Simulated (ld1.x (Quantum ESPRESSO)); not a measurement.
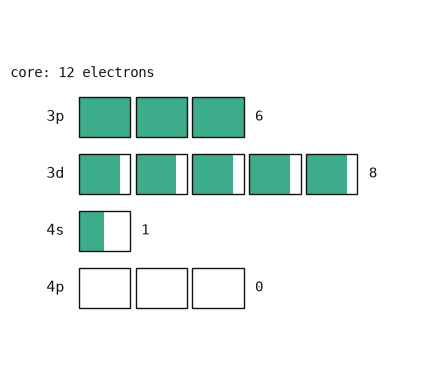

*The valence shells of the reference configuration: a box for each of the 2l + 1 orbitals, shaded by the share of the shell that is filled, with the electron count at the right.*

**Pseudopotential generation for Ni**

- system: nickel (Ni, Z = 28), core [Ne] 3s2, reference valence 3p6 3d8 4s1 4p0 (an ion of charge +1), valence charge 16.
- method: ultrasoft potential, PBE, non-relativistic, made with ld1.x (Quantum ESPRESSO) 7.5

### The input
```
 &input
   title='Ni', zed=28., rel=0, dft='PBE', iswitch=3,
   config='[Ar] 3d8 4s1 4p0',
   nld=3, rlderiv=1.85, eminld=-8.0, emaxld=5.0, deld=0.04
 /
 &inputp
   pseudotype=3, tm=.true., lloc=-1, rcloc=1.55,
   nlcc=.true., rcore=1.35,
   which_augfun='PSQ', rmatch_augfun=1.25,
   file_pseudopw='Ni.UPF', file_wfcaegen='ae.wfc', file_wfcncgen='nc.wfc', file_beta='beta', file_chi='chi', file_wfcusgen='us.wfc'
 /
6
4S  1  0   1.00   0.00  1.55  1.70  0.0
4S  1  0   0.00   3.50  1.55  1.70  0.0
3P  2  1   6.00   0.00  1.20  1.55  0.0
4P  3  1   0.00   0.00  1.20  1.55  0.0
3D  3  2   8.00   0.00  1.10  1.40  0.0
3D  3  2   0.00  -0.60  1.10  1.40  0.0
 &test
   configts(1)='3p6 3d8 4s1 4p0'
 /
```

Launched with:
```bash
ld1.x < Ni.in > Ni.out
```

### Output
```
     Program LD1 v.7.5
     --------------------------- All-electron run ----------------------------

     Ni

     atomic number is 28.00
     dft =PBE   lsd =0 sic =0 latt =0  beta=0.20 tr2=1.0E-14
     Exchange-correlation= PBE
                           (   1   4   3   4   0   0   0)
     mesh =1195 r(mesh) =  98.77016 a.u. xmin = -7.00 dx = 0.01250
     1 Ry =  13.60569312 eV

     n l     nl                  e(Ry)          e(Ha)          e(eV)
     1 0     1S 1( 2.00)      -597.6366      -298.8183     -8131.2601
     2 0     2S 1( 2.00)       -71.4184       -35.7092      -971.6972
     2 1     2P 1( 6.00)       -62.4296       -31.2148      -849.3979
     3 0     3S 1( 2.00)        -8.6056        -4.3028      -117.0855
     3 1     3P 1( 6.00)        -5.8619        -2.9309       -79.7552
     3 2     3D 1( 8.00)        -1.3370        -0.6685       -18.1911
     4 0     4S 1( 1.00)        -0.9523        -0.4762       -12.9573
     4 1     4P 1( 0.00)        -0.5558        -0.2779        -7.5627

     final scf error:  8.2E-15 reached in  34 iterations

     Etot =   -3015.299792 Ry,   -1507.649896 Ha,  -41025.243651 eV

     Ekin =    3013.090561 Ry,    1506.545281 Ha,   40995.185528 eV
     Encl =   -7179.362744 Ry,   -3589.681372 Ha,  -97680.206315 eV
     Eh   =    1275.926805 Ry,     637.963403 Ha,   17359.868562 eV
     Exc  =    -124.954415 Ry,     -62.477208 Ha,   -1700.091426 eV

     normalization and overlap integrals

     s(1S/1S) =  1.000000  <r> =   0.0548  <r2> =    0.0040  r(max) =   0.0362
     s(2S/2S) =  1.000000  <r> =   0.2483  <r2> =    0.0727  r(max) =   0.2081
     s(2P/2P) =  1.000000  <r> =   0.2166  <r2> =    0.0575  r(max) =   0.1662
     s(3S/3S) =  1.000000  <r> =   0.7501  <r2> =    0.6500  r(max) =   0.6491
     s(3P/3P) =  1.000000  <r> =   0.7831  <r2> =    0.7241  r(max) =   0.6491
     s(3D/3D) =  1.000000  <r> =   0.9852  <r2> =    1.2906  r(max) =   0.6252
     s(4S/4S) =  1.000000  <r> =   2.5773  <r2> =    7.6294  r(max) =   2.1550
     s(4P/4P) =  1.000000  <r> =   3.3016  <r2> =   12.6321  r(max) =   2.6988

     ------------------------ End of All-electron run ------------------------

     --------------------- Generating US pseudopotential ---------------------

      Generating local potential from pseudized AE potential:
      Matching radius rcloc =   1.5500

      Local pseudo, rcloc= 1.557 Estimated cut-off energy=     9.86 Ry

      Computing core charge for nlcc:

       r > 1.36 : true rho core
       r < 1.36 : rho core = a sin(br)/r    a=   0.65  b=   2.04

      Integrated core pseudo-charge :   0.53
      Wfc-us  4S rcutus= 1.721  Estimated cut-off energy=    40.44 Ry
      Wfc-us  4S rcutus= 1.721  Estimated cut-off energy=    20.40 Ry
      Wfc-us  3P rcutus= 1.557  Estimated cut-off energy=    35.75 Ry
      Wfc-us  4P rcutus= 1.557  Estimated cut-off energy=    68.01 Ry
      Wfc-us  3D rcutus= 1.409  Estimated cut-off energy=    58.64 Ry
      Wfc-us  3D rcutus= 1.409  Estimated cut-off energy=    67.64 Ry

     Q pseudized with Bessel functions
     Expected ecutrho=     278.0705 due to l1=  2   l2=  2

       Warning: n=1, l=0 expected 0 nodes, found 1
       Setting wfc to zero for this iteration
       (This warning will only be printed once per wavefunction)

       Zero norm: self consistency problem; state:  3 (l=  0, j=0.0)

     ------------------- End of pseudopotential generation -------------------

     --------------------------- All-electron run ----------------------------

     Ni

     atomic number is 28.00
     dft =PBE   lsd =0 sic =0 latt =0  beta=0.20 tr2=1.0E-14
     Exchange-correlation= PBE
                           (   1   4   3   4   0   0   0)
     mesh =1195 r(mesh) =  98.77016 a.u. xmin = -7.00 dx = 0.01250
     1 Ry =  13.60569312 eV

     n l     nl                  e(Ry)          e(Ha)          e(eV)
     1 0     1S 1( 2.00)      -597.6366      -298.8183     -8131.2601
     2 0     2S 1( 2.00)       -71.4184       -35.7092      -971.6972
     2 1     2P 1( 6.00)       -62.4296       -31.2148      -849.3979
     3 0     3S 1( 2.00)        -8.6056        -4.3028      -117.0855
     3 1     3P 1( 6.00)        -5.8619        -2.9309       -79.7552
     3 2     3D 1( 8.00)        -1.3370        -0.6685       -18.1911
     4 0     4S 1( 1.00)        -0.9523        -0.4762       -12.9573
     4 1     4P 1( 0.00)        -0.5558        -0.2779        -7.5627

     final scf error:  8.2E-15 reached in  34 iterations

     Etot =   -3015.299792 Ry,   -1507.649896 Ha,  -41025.243651 eV

     Ekin =    3013.090561 Ry,    1506.545281 Ha,   40995.185528 eV
     Encl =   -7179.362744 Ry,   -3589.681372 Ha,  -97680.206315 eV
     Eh   =    1275.926805 Ry,     637.963403 Ha,   17359.868562 eV
     Exc  =    -124.954415 Ry,     -62.477208 Ha,   -1700.091426 eV

     normalization and overlap integrals

     s(1S/1S) =  1.000000  <r> =   0.0548  <r2> =    0.0040  r(max) =   0.0362
     s(2S/2S) =  1.000000  <r> =   0.2483  <r2> =    0.0727  r(max) =   0.2081
     s(2P/2P) =  1.000000  <r> =   0.2166  <r2> =    0.0575  r(max) =   0.1662
     s(3S/3S) =  1.000000  <r> =   0.7501  <r2> =    0.6500  r(max) =   0.6491
     s(3P/3P) =  1.000000  <r> =   0.7831  <r2> =    0.7241  r(max) =   0.6491
     s(3D/3D) =  1.000000  <r> =   0.9852  <r2> =    1.2906  r(max) =   0.6252
     s(4S/4S) =  1.000000  <r> =   2.5773  <r2> =    7.6294  r(max) =   2.1550
     s(4P/4P) =  1.000000  <r> =   3.3016  <r2> =   12.6321  r(max) =   2.6988

     ------------------------ End of All-electron run ------------------------

     Computing logarithmic derivative in   1.84331

       Warning: n=2, l=1 expected 0 nodes, found 1
       Setting wfc to zero for this iteration
       (This warning will only be printed once per wavefunction)

       Zero norm: self consistency problem; state:  1 (l=  1, j=0.0)

       Warning: n=3, l=2 expected 0 nodes, found 1
       Setting wfc to zero for this iteration
       (This warning will only be printed once per wavefunction)

       Zero norm: self consistency problem; state:  2 (l=  2, j=0.0)
       Zero norm: self consistency problem; state:  3 (l=  0, j=0.0)
       Zero norm: self consistency problem; state:  1 (l=  1, j=0.0)
       Zero norm: self consistency problem; state:  3 (l=  0, j=0.0)

 %%%%%%%%%%%%%%%%%%%%%%%%%%%%%%%%%%%%%%%%%%%%%%%%%%%%%%%%%%%%%%%%%%%%%%%%%%%%%%
     Error in routine chargeps (1):
     negative rho
 %%%%%%%%%%%%%%%%%%%%%%%%%%%%%%%%%%%%%%%%%%%%%%%%%%%%%%%%%%%%%%%%%%%%%%%%%%%%%%

     stopping ...
```

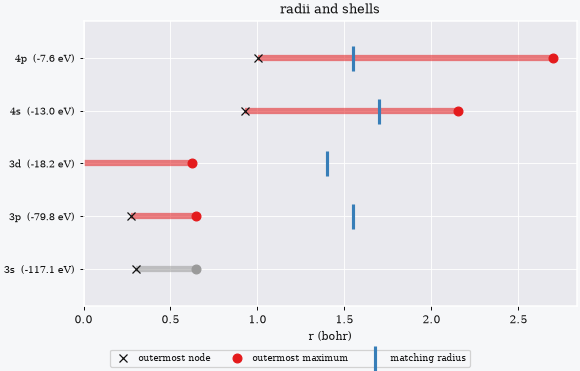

*Outer shells of the all-electron reference atom: each bar runs from the outermost node (or the nucleus) to the outermost maximum of u(r); the tick is the radius chosen for the pseudo-wave. Shells without a tick have no pseudo-wave of their own. Levels, nodes and maxima are from ld1.x, non-relativistic.*

- Radii against the shells: 3p: 1.55 bohr, outside the maximum; 3d: 1.40 bohr, outside the maximum; 4s: 1.70 bohr, between node and maximum; 4p: 1.55 bohr, between node and maximum.

### What the run reported

- outcome: ended with an error
- hardware: 1 CPU thread, shared host

### Diagnosis

The generator stopped with the message “chargeps: negative rho”. In words: the spherical valence density built from the smooth waves and the augmentation charge turned negative at some radius.

The run behind this lasted 0.36 s of wall time on one thread (processor not recorded).
